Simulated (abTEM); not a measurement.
# Atom columns of SnGe along [001]: a STEM simulation

SnGe (space group Pm3̄m, No. 221), with a = 3.596 Å. Multislice simulation (abTEM) with 200 keV electrons focused to a probe of 21 mrad half-angle, through 29 Å of crystal along [001], averaged over 2 snapshots of vibrating atoms. The potential is that of free atoms plus the change by bonding from a PBE density from GPAW (a 450 eV cutoff and 7 × 7 × 7 k-points). The annular bright-field detector collects from 10 to 21 mrad. Symbols in the lower left quarter mark the atom columns.

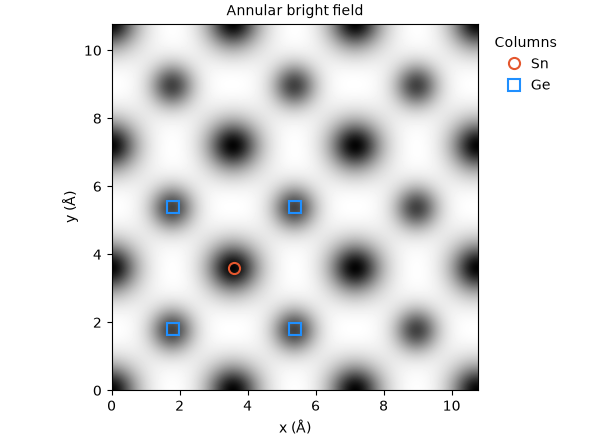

In the annular bright field atoms are dark: the Sn column lies about 37 % under the open gap and Ge about 28 %.

Whether SnGe takes this structure at room conditions isn't tested here.

The run (abTEM, STEM image, SnGe) took 9.1 s on 1 thread of AMD EPYC 9R45 (Zen 5), shared host.
